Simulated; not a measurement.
Input file:

```
crystal:
  periodic: [false, false, false]
  atoms:
    - {symbol: Si, position_ang: [-0.517600, 0.488033, 0.028117]}
    - {symbol: Si, position_ang: [1.900876, -0.031563, -0.572648]}
    - {symbol: Cl, position_ang: [-2.240869, 0.162216, -1.159371]}
    - {symbol: Cl, position_ang: [0.106562, 2.271476, -1.096227]}
    - {symbol: C, position_ang: [-0.897259, 1.440095, 1.589140]}
    - {symbol: H, position_ang: [-0.428483, -2.088029, -0.539676]}
    - {symbol: O, position_ang: [-0.513186, -1.123448, 0.750318]}
    - {symbol: H, position_ang: [0.446075, -0.989868, -1.239718]}
    - {symbol: O, position_ang: [-0.109241, -2.066706, -1.501137]}
    - {symbol: H, position_ang: [2.135780, 0.792528, 0.644652]}
    - {symbol: H, position_ang: [2.531536, -1.358384, -0.302495]}
    - {symbol: H, position_ang: [2.501627, 0.586102, -1.774052]}
    - {symbol: H, position_ang: [-1.505575, 0.866840, 2.293327]}
    - {symbol: H, position_ang: [0.041606, 1.701276, 2.084854]}
    - {symbol: H, position_ang: [-1.409771, 2.369184, 1.340340]}
    - {symbol: H, position_ang: [-1.149390, -1.220877, 1.464510]}
    - {symbol: H, position_ang: [-0.892489, -1.798874, -2.010036]}
basis:
  gaussian: {orbitals: def2-TZVPP}
hamiltonian: {xc: pbe0, dispersion: d4}
output: {orbitals: {seedname: orbitals}}
```

Run with:

```sh
dft run in.yaml --threads 4 --pin off --events-out ev --progress --plain --max-ram 66560MiB --backend cuda --devices 0, --max-vram 37GiB
```

A transition-state structure; geometry: PBE0-D4/def2-TZVP.

Method: RKS PBE0-D4/def2-TZVPP.

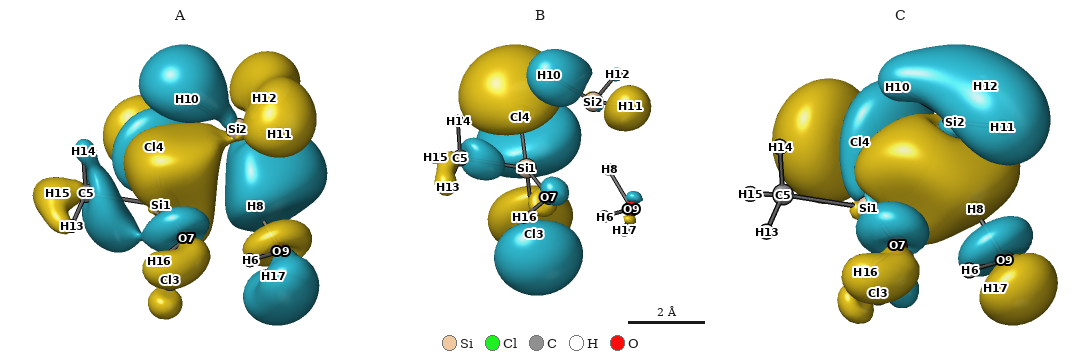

CH₄Cl₂OSi···H₃Si···H₃O. Three frontier orbitals at ±0.06 Å⁻³ᐟ² (yellow and cyan are the two phases), in no order.

Q: Which picture is the HOMO−1, the HOMO and the LUMO?

A: B is the HOMO−1 (−8.05 eV). By Hirshfeld shares it lies mainly on Cl4 (about 65 %) and Cl3 (about 20 %); largely a lone pair of Cl4. C is the HOMO (−7.36 eV). Its weight (Hirshfeld) is mainly on Cl4 (about 35 %), Si2 (about 25 %), Si1 (about 10 %), O9 (about 10 %) and H8 (about 5 %). A is the LUMO (−1.20 eV). By Hirshfeld shares it lies mainly on Si1 (about 25 %), Si2 (about 20 %), H8 (about 10 %), Cl4 (about 10 %) and O9 (about 10 %).

Q: What is the HOMO–LUMO gap?

A: 6.16 eV between the orbital energies.

Cost: the PBE0-D4/def2-TZVPP run behind this (17 atoms in its input) took 5 s of wall time on one NVIDIA H100 GPU, with 4 threads of AMD EPYC 7R13. The host and GPU were shared, so the time is rough. The program was a development build.
